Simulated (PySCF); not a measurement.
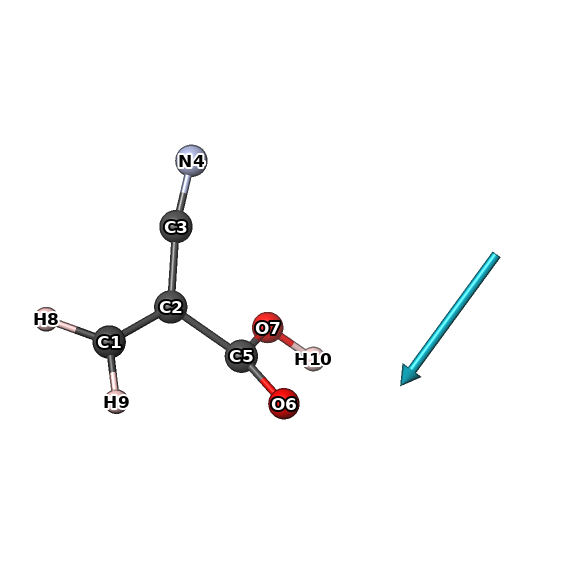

The arrow beside the molecule shows the direction of the dipole moment, from the negative to the positive end (its length means nothing). Geometry: a frame of a GFN2-xTB molecular-dynamics simulation, not a minimum. Method: PBE0/def2-SVPD, gas phase (PySCF 2.14.0).

How large is the dipole moment?

Answer. 3.38 D; it points from the side of N4 to the side of H9 (the outermost atoms at the two ends).

The TDDFT PBE0/def2-SVPD run behind this (10 atoms in its input) took 16 s of wall time on one thread of Intel Xeon Platinum 8488C, with a peak memory of 0.71 GiB. The host was shared with other jobs.
